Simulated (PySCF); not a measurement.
# SVWN5/STO-3G run of NOF (nitrosyl fluoride)

Aim: the vertical ionisation energy of NOF (nitrosyl fluoride) at SVWN5/STO-3G, from 2 runs. 

The results are computed with PySCF 2.14.0.

23 further runs of the same task are left out: 8 that didn't finish, 15 set aside as unsound or not needed.

## 1. The structure to begin with

NOF has 3 atoms, charge 0, and is taken as a singlet. As SMILES, `O=NF`. Geometry: relaxed at GFN2-xTB.

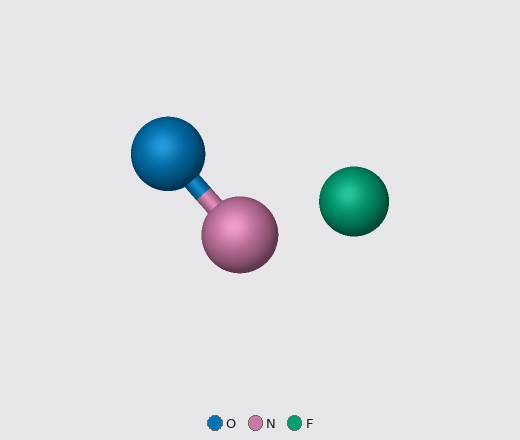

Viewed from a chosen angle; oxygen blue, nitrogen pink, fluorine teal.

## 2. The energy at SVWN5/STO-3G

Contents of calc.py:

```python
from pyscf import gto, dft

molecule = gto.M(
    atom='O 0.881240 0.243070 0.511850; N 0.147270 -0.481640 0.029090; F -1.028520 0.238580 -0.540950',
    verbose=4,
    spin=0,
    charge=0,
    basis='sto-3g',
    max_memory=1860,
)

mf = dft.RKS(molecule, xc='svwn')
mf.grids.level = 5
mf.conv_tol = 1e-10
mf.kernel()
if not mf.converged:
    mf = mf.newton().run(mf.mo_coeff, mf.mo_occ)

e_final = mf.e_tot
print('Final energy', e_final)
```

The run is started by

```sh
OMP_NUM_THREADS=1 python calc.py
```

What it wrote:

```text
PySCF version 2.14.0

[INPUT] num. atoms = 3
[INPUT] num. electrons = 24
[INPUT] charge = 0
[INPUT] spin (= nelec alpha-beta = 2S) = 0
[INPUT] symmetry False subgroup None
[INPUT] Mole.unit = angstrom
[INPUT] Symbol           X                Y                Z      unit          X                Y                Z       unit  Magmom
[INPUT]  1 O      0.881240000000   0.243070000000   0.511850000000 AA    1.665302250012   0.459335729098   0.967256316859 Bohr   0.0
[INPUT]  2 N      0.147270000000  -0.481640000000   0.029090000000 AA    0.278299966365  -0.910167690636   0.054972132964 Bohr   0.0
[INPUT]  3 F     -1.028520000000   0.238580000000  -0.540950000000 AA   -1.943621113638   0.450850858799  -1.022247347083 Bohr   0.0

nuclear repulsion = 65.8367320556134
number of shells = 9
number of NR pGTOs = 45
number of NR cGTOs = 15
basis = sto-3g
ecp = {}

[... 57 lines left out ...]
converged SCF energy = -224.881008076867
Final energy -224.88100807686712
```

Run time: 0.83 s. Hardware: 1 thread of AMD EPYC 9R45 (Zen 5), shared host; peak memory 0.13 GiB.

## 3. The doublet cation, same level

Contents of input.py:

```python
from pyscf import gto, dft

system = gto.M(
    atom='O 0.881240 0.243070 0.511850; N 0.147270 -0.481640 0.029090; F -1.028520 0.238580 -0.540950',
    charge=1,
    max_memory=1860,
    basis='sto-3g',
    verbose=3,
    spin=1,
)

ks = dft.UKS(system)
ks.xc = 'svwn'
ks.grids.level = 5
ks.conv_tol = 1e-10
ks.kernel()
if not ks.converged:
    ks = ks.newton().run(ks.mo_coeff, ks.mo_occ)

e_final = ks.e_tot
print('Final energy', e_final)
```

The run is started by

```sh
OMP_NUM_THREADS=1 python input.py
```

What it wrote:

```text
converged SCF energy = -224.523941158252  <S^2> = 0.75234254  2S+1 = 2.0023412
Final energy -224.52394115825226
```

Run time: 1.1 s. Hardware: 1 thread of AMD EPYC 9R45 (Zen 5), shared host; peak memory 0.14 GiB.

## 4. Summary of results

Level: SVWN5/STO-3G.

| quantity | value |
| --- | --- |
| singlet NOF: total energy | -224.88101 Eh |
| singlet NOF: dipole moment | 0.41 D |
| singlet NOF: HOMO energy | -3.29 eV |
| singlet NOF: LUMO energy | -0.59 eV |
| singlet NOF: HOMO–LUMO gap | 2.71 eV |
| doublet cation: total energy | -224.52394 Eh |
| doublet cation: HOMO energy (highest over α and β) | -16.89 eV |
| doublet cation: LUMO energy (lowest over α and β) | -16.07 eV |
| doublet cation: ⟨S²⟩ | 0.752 |
| vertical ionisation energy (to the doublet cation) | 9.716 eV |

Removing an electron at fixed nuclei costs 9.72 eV (937 kJ/mol). The negative HOMO energy of the first species, 3.29 eV, lies 6.42 eV below that difference. In a minimal basis such a difference can be off by several eV, whatever the method. Mulliken charges (singlet NOF) run from -0.04 on O1 to +0.06 on N2; they depend strongly on the basis.
